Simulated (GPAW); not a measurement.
## 1 ML Ni on Os(0001), fcc site, 3 substrate layers: which magnetic order is lowest

Aim: find out whether 1 ML Ni on Os(0001), fcc site, 3 substrate layers carries moments, and which collinear order costs least.

Calculated with GPAW 26.7.0; PBE; plane waves with GPAW's PAW setups, scalar-relativistic.

## Step 1: The structure

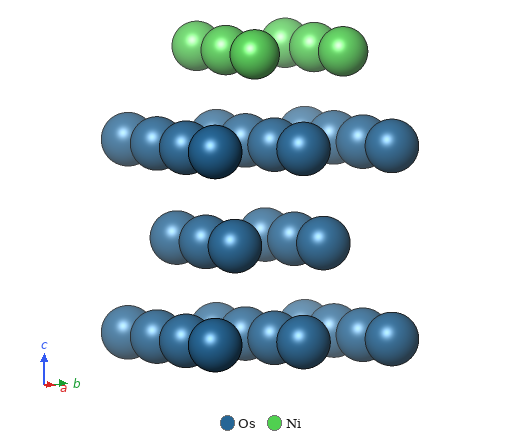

The cell as given, from the side, with the c axis up (osmium blue, nickel green). 3×2×1 cells are drawn. Some periodic images of atoms are drawn too.

The cell holds 4 atoms: 3 Os and 1 Ni. Its edges and angles: a = 2.734 Å, b = 2.734 Å, c = 20.395 Å, α = 90.0°, β = 90.0°, γ = 120.0°. pseudomorphic film on the substrate's lattice, hard-sphere layer spacings, unrelaxed, 14 A of vacuum. Vacuum lies along c.

Structure file:

```
Os Ni
1.0
     2.73410    0.00000    0.00000
    -1.36705    2.36780    0.00000
     0.00000    0.00000   20.39454
Os Ni
3 1
Direct
  0.00000 0.00000 0.34323
  0.66667 0.33333 0.44913
  0.00000 0.00000 0.55504
  0.33333 0.66667 0.65677
```

## Step 2: Start 1: ferro +

The parallel start comes first: it fits the smallest cell, keeps the most symmetry and shows whether parallel moments form.

order1.py reads:

```python
import json
import numpy as np
from ase import Atoms
from ase.parallel import paropen, parprint
from gpaw import GPAW

atoms = Atoms(['Os', 'Os', 'Os', 'Ni'],
    cell=[[2.7341, 0.0, 0.0],
         [-1.36705, 2.3678, 0.0],
         [0.0, 0.0, 20.394535]],
    scaled_positions=[[0.0, 0.0, 0.343229],
         [0.666667, 0.333333, 0.449133],
         [0.0, 0.0, 0.555036],
         [0.333333, 0.666667, 0.656771]],
    pbc=True,
    magmoms=[0.0, 0.0, 0.0, 1.0])
atoms.calc = GPAW(mode={'name': 'pw', 'ecut': 500},
    xc='PBE',
    kpts={'size': (14, 14, 1), 'gamma': True},
    occupations={'name': 'fermi-dirac', 'width': 0.05},
    convergence={'density': 1e-05, 'energy': 1e-05},
    maxiter=250,
    symmetry={'tolerance': 1e-4},
    txt='order1.txt')
e = atoms.get_potential_energy(force_consistent=True)
res = {'free_energy': e, 'energy_sigma0': atoms.get_potential_energy(), 'fermi_energy': atoms.calc.get_fermi_level()}
res['moments'] = atoms.get_magnetic_moments().tolist()
res['total'] = atoms.get_magnetic_moment()
parprint('site moments (muB):', np.round(res['moments'], 3))
parprint(f"total moment: {res['total']:.3f} muB")
parprint(f'free energy: {e:.6f} eV')
atoms.calc.write('order1.gpw')
with paropen('results.json', 'w') as f:
    json.dump(res, f)
```

Launch:

```sh
$ OMP_NUM_THREADS=1 mpirun -n 4 gpaw python order1.py > order1.log
```

Numbers of over 12 decimals in the logs are rounded to 6 here.

Log:

```text
site moments (muB): [-0.006 -0.028  0.03   0.435]
total moment: 0.413 muB
free energy: -38.556976 eV

--- order1.txt ---
Input parameters:
  mode=PW(ecut=500),
  convergence={'density': 1e-05, 'energy': 1e-05},
  kpts=MonkhorstPack(size=(14, 14, 1), gamma=True),
  maxiter=250,
  occupations=Occupations(name='fermi-dirac', width=0.05),
  symmetry=Symmetry(tolerance=0.0001),
  xc=XC(name='PBE')

Diagonalizing LCAO Hamiltonian
Converting LCAO to pw mode

        Ni

       Os

           Os

       Os

Atoms  # Å, Bohr magnetons
|   | symbol |         x |        y |         z |    initial magnetic moments |
|---|--------|-----------|----------|-----------|-----------------------------|
| 0 |     Os |  0.000000 | 0.000000 |  6.999996 | ( 0.0000,  0.0000,  0.0000) |
| 1 |     Os |  1.367051 | 0.789266 |  9.159859 | ( 0.0000,  0.0000,  0.0000) |
| 2 |     Os |  0.000000 | 0.000000 | 11.319701 | ( 0.0000,  0.0000,  0.0000) |
| 3 |     Ni | -0.000001 | 1.578534 | 13.394539 | ( 0.0000,  0.0000,  1.0000) |

Unit cell  # Å
| periodic |         x |        y |         z |   lengths |     angles |
|----------|-----------|----------|-----------|-----------|------------|
|      yes |  2.734100 | 0.000000 |  0.000000 |  2.734100 |  90.000000 |
|      yes | -1.367050 | 2.367800 |  0.000000 |  2.734100 |  90.000000 |
|      yes |  0.000000 | 0.000000 | 20.394535 | 20.394535 | 120.000001 |

Number of symmetries: 6

BZ-sampling:
  Number of BZ points: 196
  Number of IBZ points: 24

  Monkhorst-Pack size: [14, 14, 1]
  Monkhorst-Pack shift: [0.035714, 0.035714, 0.0]

K-points  # in reciprocal-cell coordinates
|     |                                coordinates |     weight |
|-----|--------------------------------------------|------------|
|   0 | (  0.00000000,   0.00000000,   0.00000000) | 0.00510204 |
|   1 | (  0.07142857,   0.00000000,   0.00000000) | 0.03061224 |
|   2 | (  0.14285714,  -0.07142857,   0.00000000) | 0.03061224 |
|   3 | (  0.14285714,   0.00000000,   0.00000000) | 0.03061224 |
|   4 | (  0.21428571,  -0.07142857,   0.00000000) | 0.06122449 |
|   5 | (  0.21428571,   0.00000000,   0.00000000) | 0.03061224 |
|   6 | (  0.28571429,  -0.14285714,   0.00000000) | 0.03061224 |
|   7 | (  0.28571429,  -0.07142857,   0.00000000) | 0.06122449 |
|   8 | (  0.28571429,   0.00000000,   0.00000000) | 0.03061224 |
|   9 | (  0.35714286,  -0.14285714,   0.00000000) | 0.06122449 |
| ... |                                            |            |
|  23 | (  0.50000000,   0.50000000,   0.00000000) | 0.01530612 |

Plane wave coefficients: 3393
Cutoff: 500.0 eV

Spin-components: 2 (collinear spins)
Bands:           40
Projectors:      24
Spin-degeneracy: 1
Datatype:        complex128

Parallelization:
  kpt:    4
  domain: 1
  band:   1

Density:
  Valence electrons: 58.0
  Components: 2
  Grid points: [ 15  15 108]
  Charge: 0.0  # |e|

Potential:
  Grid points: [ 15  15 108]

species:
  Os:
    name:    Osmium
    Z:       76.0
    valence: 14
    core:    62
    charge:  0.0  # [|e|]
    compensation charges:
      type: gauss
      rc: 0.39  # [Å]
      lmax: 2
    cutoffs:
      filter: 2.36  # [Å]
      core: 2.55  # [Å]
    projectors
    | kind |    occ | energy [eV] | rcut [Å] |
    |------|--------|-------------|----------|
    |   6s |  2.000 |      -6.125 |    1.349 |
    |   5p |  6.000 |     -50.878 |    1.397 |
    |   6p |  0.000 |      -1.276 |    1.397 |
    |   5d |  6.000 |      -6.274 |    1.244 |
    |    s |        |      21.086 |    1.349 |
    |    d |        |      20.938 |    1.244 |

    Using partial waves for Os as LCAO basis

  Ni:
    name:    Nickel
    Z:       28.0
    valence: 16
    core:    12
    charge:  0.0  # [|e|]
    compensation charges:
      type: gauss
      rc: 0.36  # [Å]
      lmax: 2
    cutoffs:
      filter: 2.14  # [Å]
      core: 1.98  # [Å]
    projectors
    | kind |    occ | energy [eV] | rcut [Å] |
    |------|--------|-------------|----------|
    |   4s |  2.000 |      -5.642 |    1.164 |
    |   3p |  6.000 |     -71.394 |    1.207 |
    |   4p |  0.000 |      -1.226 |    1.207 |
    |   3d |  8.000 |      -8.875 |    1.138 |
    |    s |        |      21.570 |    1.164 |
    |    d |        |      18.337 |    1.138 |

    Using partial waves for Ni as LCAO basis

Reference energy: -1448139.869563  # eV

eigensolver:
  PPCG
  Converge bands: occupied
  niter=2

density mixing:
  MSR1-Mixer
  Pratt-step length: 0.05
  Maximum mixing coefficient: 0.75
  Old densities: 10
  SVD Regularization: 0.005
  Good broyden scale: 1.0
  Trust region scale: 1.0
  Backstep threshold: 4.0
  History deletion threshold: 6.0
  Fourier metric: weight=20.0, sigma=0.015

occupation numbers:
  Fermi-Dirac:
    width: 0.0500  # eV

poisson solver:
  ecut: 4000.0  # eV

xc functional:
  name: PBE with 2 nearest neighbor stencil

convergence criteria:
- Maximum integral of absolute [dens]ity change: 1e-05 electrons / valence electron
- Maximum [total energy] change in last 3 cyles: 1e-05 eV / valence electron
- Maximum integral of absolute [eigenst]ate change: 4e-08 eV^2 / valence electron
maximum number of iterations: 250

SCF iterations
|iter     |      energy | eigst |  dens |  magmom |
|---------|-------------|-------|-------|---------|
|iter:   1|       0s |  -41.052203 | +0.42 |       |  +1.0005|
|iter:   2|       1s |  -44.431435 | -0.82 | -1.04 |  +0.9571|
|iter:   3|       3s |  -39.754080 | -1.38 | -0.83 |  +0.9754|
|iter:   4|       4s |  -39.109703 | -2.23 | -1.10 |  +0.9430|
|iter:   5|       5s |  -39.299323 | -1.70 | -1.25 |  +0.8691|
|iter:   6|       7s |  -38.716186 | -2.36 | -1.26 |  +0.8691|
|iter:   7|       8s |  -38.567017 | -2.30 | -1.46 |  +0.8281|
|iter:   8|      10s |  -38.514808 | -2.50 | -1.57 |  +0.7716|
|iter:   9|      11s |  -38.559812 | -2.67 | -1.66 |  +0.6947|
|iter:  10|      13s |  -38.516008 | -3.15 | -1.69 |  +0.6534|
|iter:  11|      14s |  -38.533060 | -3.02 | -1.96 |  +0.5956|
|iter:  12|      16s |  -38.537092 | -3.02 | -2.06 |  +0.5251|
|iter:  13|      17s |  -38.540192 | -3.51 | -2.50 |  +0.4773|
|iter:  14|      19s |  -38.540957 | -3.83 | -2.75 |  +0.4532|
|iter:  15|      20s |  -38.540592 | -4.36 | -2.82 |  +0.4425|
|iter:  16|      22s |  -38.540661c| -5.05 | -2.96 |  +0.4298|
|iter:  17|      23s |  -38.540665c| -5.39 | -3.40 |  +0.4240|
|iter:  18|      25s |  -38.540731c| -5.59 | -3.60 |  +0.4203|
|iter:  19|      26s |  -38.540655c| -5.76 | -3.47 |  +0.4189|
|iter:  20|      28s |  -38.540653c| -6.34 | -3.97 |  +0.4165|
|iter:  21|      29s |  -38.540634c| -6.69 | -4.09 |  +0.4147|
|iter:  22|      30s |  -38.540639c| -7.28 | -4.37 |  +0.4137|
|iter:  23|      32s |  -38.540634c| -7.50c| -4.55 |  +0.4135|
|iter:  24|      33s |  -38.540633c| -7.89c| -4.55 |  +0.4133|
|iter:  25|      34s |  -38.540636c| -8.01c| -4.98 |  +0.4132|
|iter:  26|      35s |  -38.540634c| -8.37c| -4.97 |  +0.4132|
|iter:  27|      36s |  -38.540641c| -7.71c| -5.53c|  +0.4132|

Converged in 27 steps
Energy contributions relative to reference atoms: (reference = -1448139.869563)

Energy contributions:
  Kinetic:          -1.663950
  Coulomb:          -1.612423
  Zero:             -0.448309
  External:          0.000000
  Xc:              -34.799624
  Entropy:          -0.032670
  Spinorbit:         0.000000
  ----------------------------
  Free energy:     -38.556976
  Extrapolated:    -38.540641

dipole moment: (-7.940560, -17.953398, 0.047898)  # |e|*Ang

Total magnetic moment: (0.000000, 0.000000, 0.413226)

Local magnetic moments
|        x |        y |         z |
|----------|----------|-----------|
| 0.000000 | 0.000000 | -0.006345 |  # Os   0
| 0.000000 | 0.000000 | -0.027769 |  # Os   1
| 0.000000 | 0.000000 |  0.030048 |  # Os   2
| 0.000000 | 0.000000 |  0.435330 |  # Ni   3

Fermi level: 2.724
Eigenvalues  # (at kpt = [0.000, 0.000, 0.000])
| band index |      eig [eV] | occ [0-1] |      eig [eV] | occ [0-1] |
|------------|---------------|-----------|---------------|-----------|
|          0 |       -60.687 |     1.000 |       -60.176 |     1.000 |
|        ... |               |           |               |           |
|         24 |         0.870 |     1.000 |         1.330 |     1.000 |
|         25 |         1.004 |     1.000 |         1.408 |     1.000 |
|         26 |         1.004 |     1.000 |         1.408 |     1.000 |
|         27 |         1.927 |     1.000 |         2.235 |     1.000 |
|         28 |         1.927 |     1.000 |         2.235 |     1.000 |
|         29 |         2.305 |     1.000 |         2.341 |     1.000 |
|         30 |         2.308 |     1.000 |         2.341 |     1.000 |
|         31 |         2.308 |     1.000 |         2.346 |     0.999 |
|         32 |         3.313 |     0.000 |         3.322 |     0.000 |
|         33 |         3.786 |     0.000 |         3.817 |     0.000 |
|         34 |         3.786 |     0.000 |         3.817 |     0.000 |
|         35 |         4.469 |     0.000 |         4.473 |     0.000 |
|         36 |         4.469 |     0.000 |         4.473 |     0.000 |
|         37 |         7.446 |     0.000 |         7.450 |     0.000 |
|         38 |         7.817 |     0.000 |         7.821 |     0.000 |
|         39 |         9.245 |     0.000 |         9.254 |     0.000 |

No gap
No difference between direct/indirect transitions
```

Elapsed: 43 s, on 4 MPI ranks of Intel Xeon Platinum 8559C (Emerald Rapids), shared host; peak memory 1 GiB; 2.8 min of CPU time.

Spin moment in the augmentation sphere by atom:

```
atom  spin moment in the augmentation sphere (μB)
 Os1                                       -0.006
 Os2                                       -0.028
 Os3                                        0.030
 Ni4                                        0.435
```

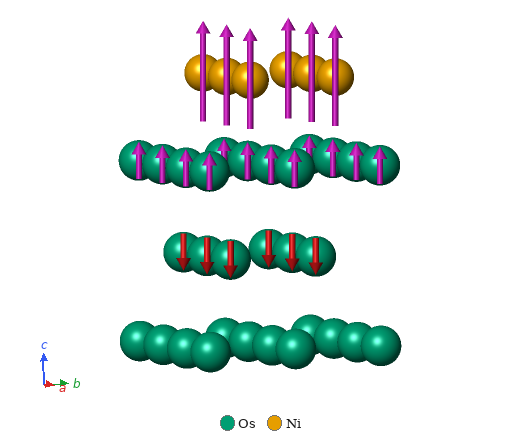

Spin moment in the augmentation sphere as arrows, the longest 0.435 μB. Up and down stand for the sign. Arrows give size and sign along the axis of quantisation, drawn up and down the page. Each arrow also spans its atom, so small moments look longer than they are. The two directions have two colours. 3×2×1 cells are drawn. Some periodic images of atoms are drawn too.

Numbers from this step:

| Quantity | Value |
| --- | --- |
| magnetization | 0.4132 μB |
| final state | ferromagnetic |

After 27 cycles the largest moment stands at 0.435 μB.

[end of part 1 of 2]

[Logs and program files are shortened in this print: banners, set-up blocks, solver, clock and traceback lines can be left out without a mark of their own.]

[Logs are printed without paths, hosts, clocks, repeated set-up lines and the standing remarks that a program may print on its own settings, such as how far it seeks lower states.]

[Hosts, paths, dates, database ids (printed as entryN), source tags and the programs' standing remarks are cut or masked in the printed files.]

[Where a cell is said to come from a database of computed structures, the database is the Materials Project.]
